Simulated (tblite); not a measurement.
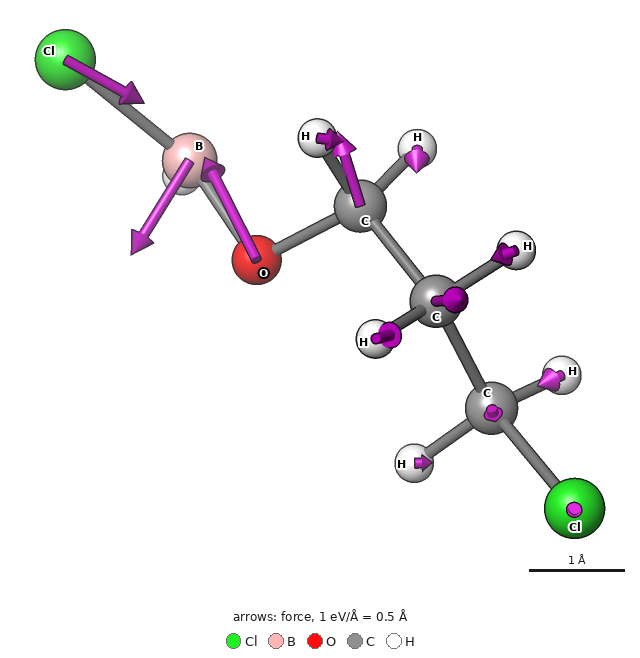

Starting geometry of C3H7BCl2O with the computed forces as purple arrows. The picture is a ball-and-stick view, seen from a free direction.

The calculation used GFN2-xTB geometry optimisation, gas phase in tblite 0.8.0. 

Q: What follows when this structure is relaxed?

A: It isn't relaxed: the largest force vector, on the O atom, is 2.96 eV/Å. The final displacements follow the starting forces only in part (cosine between the two patterns 0.30). After 72 geometry steps the energy has fallen by 1.385 eV. The atom that moves furthest after the best rigid fit is an H atom (1.08 Å). Largest moves by element: H 1.08 Å, O 0.58 Å, Cl 0.52 Å, B 0.36 Å, C 0.28 Å. Among the contacts that change: B–O 1.448 → 1.317 Å, B–Cl 1.839 → 1.736 Å, C–H 1.134 → 1.091 Å, C–C 1.490 → 1.529 Å. Among the angles between lasting bonds that change: B–O–C 108.9° → 127.2°, C–C–C 115.9° → 110.9°, O–C–H 105.2° → 110.2°. Among other motions, groups turn about B–O by about 75°, C–O by about 55°. Cost: 2.1 s on 1 thread of Intel(R) Xeon(R) Processor @ 2.50GHz (shared host).
